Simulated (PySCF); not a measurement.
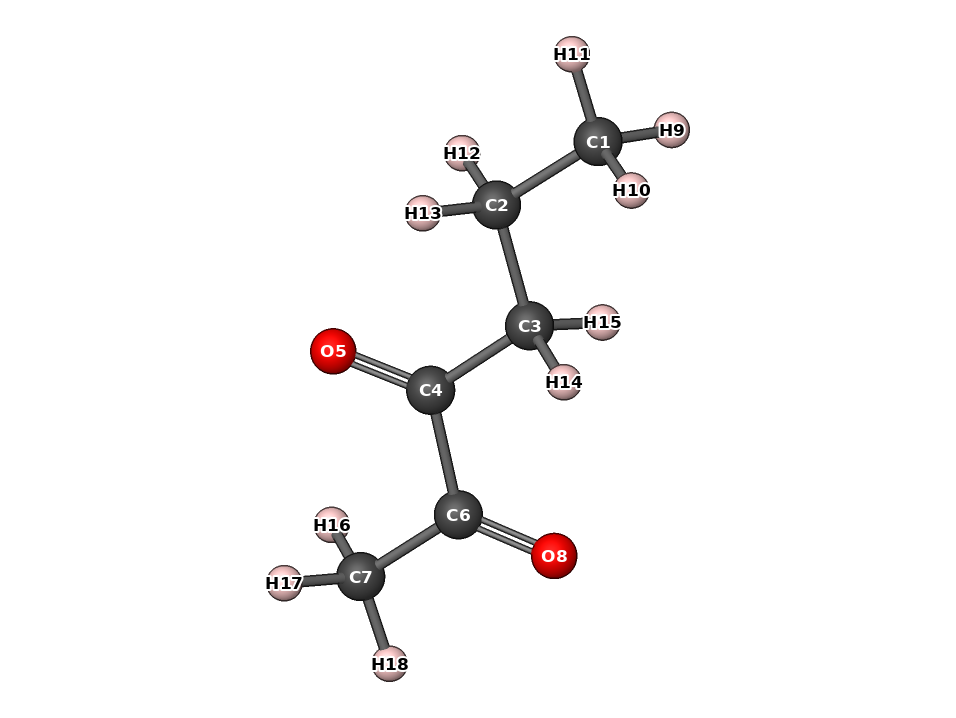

The questions are on isotropic NMR shieldings of the C atoms. The geometry was computed by an optimisation with PBE0-D3(BJ)/def2-SVP. No frequency run is at hand to confirm it as a minimum. Properties computed with GIAO PBE0/pcSseg-1 NMR shielding, non-relativistic, IEF-PCM methanol (PySCF 2.14.0).

> Which C atom is the most shielded (lowest chemical shift)?

C1 (170.3 ppm).

> Which C atom is the least shielded (highest chemical shift)?

C4 (−22.4 ppm).

> How wide is the range of C shifts?

192.7 ppm.

List the isotropic NMR shieldings of the C atoms.

```csv
atom,σ (ppm)
C1,170.3
C2,166.7
C3,143.2
C4,−22.4
C6,−21.0
C7,157.6
```

The PBE0/pcSseg-1 NMR shielding run behind this (18 atoms in its input) took 23 s of wall time on one thread of Arm Neoverse V2, with a peak memory of 0.98 GiB. The host was shared with other jobs.
